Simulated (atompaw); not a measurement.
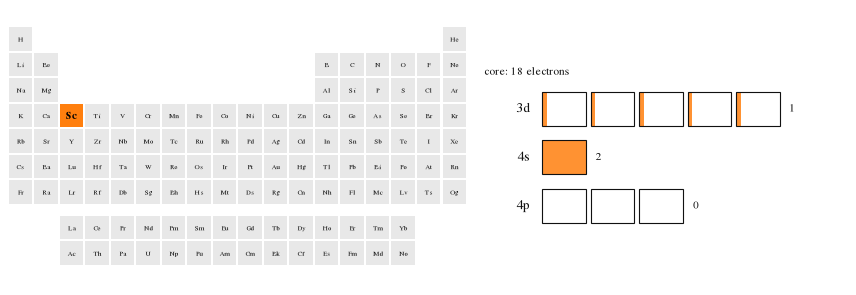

**Figure 1.** Left, the place of scandium in the periodic table; right, the valence shells of the reference configuration: a box for each of the 2l + 1 orbitals, shaded by the share of the shell that is filled, with the electron count at the right.

Pseudopotential generation for Sc

Scandium (Sc, Z = 21), core [Ar], reference valence 3d1 4s2 4p0, valence charge 3. Computed at this level: PAW (atompaw) potential, LDA (PW92), scalar-relativistic, made with atompaw 4.2.0.5.

Input:
```
Sc 21
LDA-PW scalarrelativistic loggrid 1500 logderivrange -2 5 176
4 4 3 0 0 0
4 1 0
3 2 1
0 0 0
c
c
c
v
c
c
v
v
2
3.00 2.30 1.68 2.75
y
2.25
n
y
0.4
n
y
4.2
n
custom rrkj vanderbiltortho sinc
3 0 troulliermartins
3.00
3.00
3.00
3.00
3.00
2.15
```

The lines that ask for output files, and the closing END, are left off the end of the input.

Launched with:
```bash
atompaw < Sc.input > Sc.log
```

The program's output:
```
 Completed calculations for Sc (AE)

 Exchange-correlation type: LDA, Perdew-Wang correlation

 Radial integration grid is logarithmic
 r0 =   3.8866614E-04 h =   8.1619889E-03   n =      1500 rmax =   8.0000000E+01

 Scalar relativistic calculation

 AEatom converged in  45 iterations
   nz     =  21.00
   delta  =       4.131617337066E-15

 All Electron Orbital energies:
  n  l      occupancy      energy
  1  0      2.0000000E+00 -3.2230243E+02
  2  0      2.0000000E+00 -3.4761432E+01
  3  0      2.0000000E+00 -4.0213854E+00
  4  0      2.0000000E+00 -3.1549312E-01
  2  1      6.0000000E+00 -2.8519234E+01
  3  1      6.0000000E+00 -2.4671443E+00
  4  1      0.0000000E+00 -1.1173738E-01
  3  2      1.0000000E+00 -2.5181972E-01

 Total energy
   Total                    :    -1524.63972331973059

 ---
 Completed calculations for Sc (SC)

 Exchange-correlation type: LDA, Perdew-Wang correlation

 Radial integration grid is logarithmic
 r0 =   3.8866614E-04 h =   8.1619889E-03   n =      1500 rmax =   8.0000000E+01

 Scalar relativistic calculation

 SCatom converged in   3 iterations
   nz     =  21.00
   delta  =       7.359378463111E-17

 Valence Electron Orbital energies:
  n  l      occupancy      energy
   4  0      2.0000000E+00 -3.1549312E-01
   4  1      0.0000000E+00 -1.1173738E-01
   3  2      1.0000000E+00 -2.5181972E-01

 Total energy
   Total                    :    -1524.63972332289950
   Valence                  :      -75.49233963716019

 PAW parameters:
       lmax =            2
         rc =    3.0065182933998802
        irc =         1098
   rc_shape =    2.3153490809039678
    rc_vloc =    1.6840135813179302
    rc_core =    2.7708435742624768
   Vloc: Norm-conserving Troullier-Martins with l= 3;e=   0.0000E+00
   Projector type: RRKJ pseudization + Vanderbilt ortho.
   Sinc^2 compensation charge shape zeroed at   2.3153E+00

 Number of basis functions     6
 No.   n  nodes  l      Energy         Cp coeff         Occ
  1    4    3    0   -0.3154931E+00  0.1711076E+02  0.2000000E+01
  2  999    4    0    0.2250000E+01  0.7633351E+00  0.0000000E+00
  3    4    2    1   -0.1117374E+00  0.1008341E+04  0.0000000E+00
  4  999    3    1    0.4000000E+00  0.8654923E+02  0.0000000E+00
  5    3    0    2   -0.2518197E+00  0.1158256E+02  0.1000000E+01
  6  999    1    2    0.4200000E+01 -0.6072835E+00  0.0000000E+00

 Eigenvalues of overlap operator (in the basis of projectors):
    1        2.35166264E-01
    2        4.52697394E-01
    3        7.72751906E-01
    4        4.51828807E+01
    5        5.25172547E+03
    6        5.50546435E+04

 Orbital leakage outside PAW augmentation regions
   orb  is_core?  %out_of_sphere
   1 0    T           0.00
   2 0    T           0.00
   3 0    T           0.07
   4 0    F          65.87
   2 1    T           0.00
   3 1    T           0.36
   4 1    F          86.32
   3 2    F          13.81

 Summary of PAW energies
   Total valence energy     :    -75.49222078520086
   Smooth energy            :      2.33196948552433
   One center               :    -77.82419027072520
   Smooth kinetic           :      1.17126867493891
   Vloc energy              :     -0.57258274399329
   Smooth exch-corr         :     -1.31309902755197
   One-center xc            :    -72.87451548252315
```

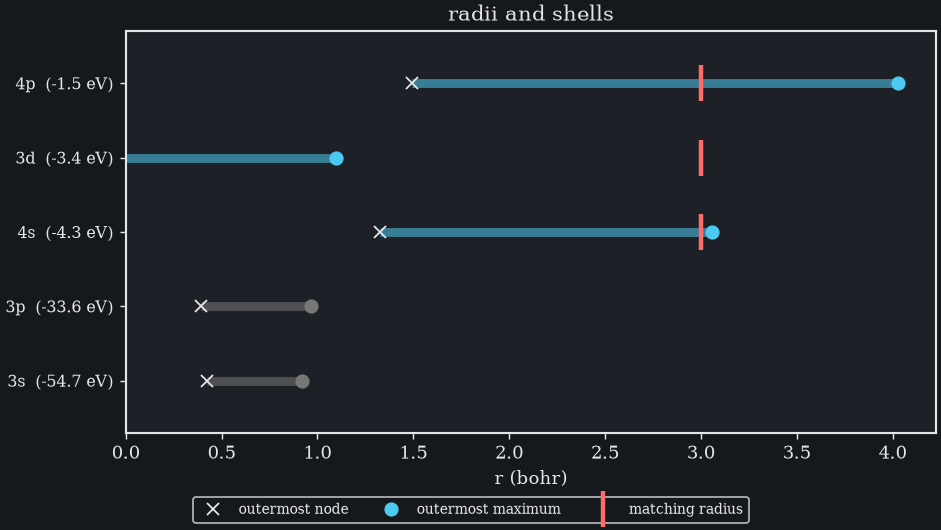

**Figure 2.** Outer shells of the all-electron reference atom: each bar runs from the outermost node (or the nucleus) to the outermost maximum of u(r); the tick is the radius chosen for the pseudo-wave. Shells without a tick have no pseudo-wave of their own. Levels, nodes and maxima are from ld1.x, scalar-relativistic.

- Radii against the shells: 4s: 3.00 bohr, between node and maximum; 3d: 3.00 bohr, outside the maximum; 4p: 3.00 bohr, between node and maximum.

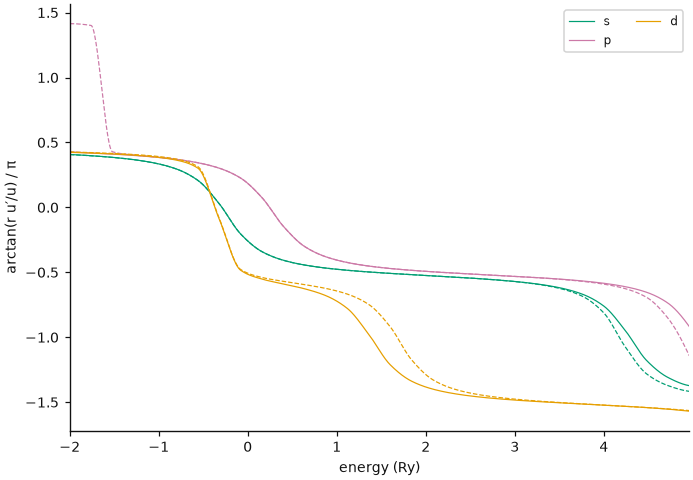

**Figure 3.** Unwrapped phase arctan(r u′/u) in units of π against energy, all-electron (solid) and pseudo (dashed); the pseudo phase is matched to the all-electron one at the reference energy. Here u = r R(r). A near-vertical step is a level narrower than the spacing of the points behind the curves.

- Ghost states: Going away from the reference energies, the phases part by more than π/2 in: p at about -1.6 Ry (below its reference energy, pseudo phase higher, at the flagged ghost). Such a step is either a state that only one of the two atoms has or an ordinary level shifted in energy. The separate test gives: ghost states below the valence levels: s at -107.8 eV, p at -21.8 eV. The other bound ghosts lie below the range of the plot.
- First channel to depart above its reference energy: the d channel: its phase error passes 0.05 rad 0.5 Ry above its reference energy, against 4.0 Ry for s.
- Range over which the phases agree within 0.05 rad: s: up to about 3.7 Ry; p: between about -1.5 and 4.2 Ry; d: up to about 0.3 Ry.

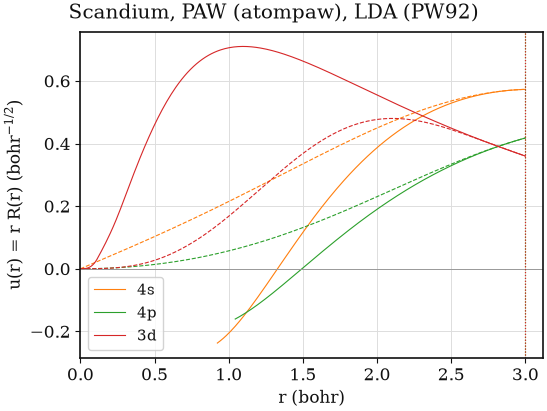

**Figure 4.** Partial waves u(r) = r R(r), all-electron (solid) and pseudo (dashed). Dotted lines mark the matching radii. The innermost oscillations of some all-electron curves aren't drawn. Pseudo-waves: 4s has no node; 4p has no node; 3d has no node.

Key numbers:

- outcome: generated, with a ghost state
- cutoffs needed: 10 Ry and 10 Ry (the cutoffs, on a coarse ladder, from which the occupation-weighted sum of valence levels, in a spherical-Bessel basis at the reference potential, stays within 10 and 1 mRy of its value at 400 Ry); ghost states and empty shells don't enter this sum
- ghost test: ghost states below the valence levels: s at -107.8 eV, p at -21.8 eV (spherical-Bessel basis up to 400 Ry, 20 bohr box)
- lowest eigenvalue of the overlap operator S in a Bessel basis (separate test): 0.38 (s channel)
- overlap eigenvalues printed by atompaw (projector basis): 0.235, 0.453, 0.773, 45.2, 5.25e+03, 5.51e+04
- share of each valence orbital outside the PAW sphere: 4s 66 %, 4p 86 %, 3d 14 %
- range over which the phases arctan(r u′/u) at the test radius agree within 0.05 rad (a looser test near the poles than one of phase shifts): s: up to about 3.7 Ry; p: between about -1.5 and 4.2 Ry; d: up to about 0.3 Ry
- valence energy, all-electron and PAW: −75.4923 and −75.4922 Ry
- hardware: 1 CPU thread, shared host
- wall time: 20 s

Notes:

The potential has a bound ghost state, so it can't be used as it stands.
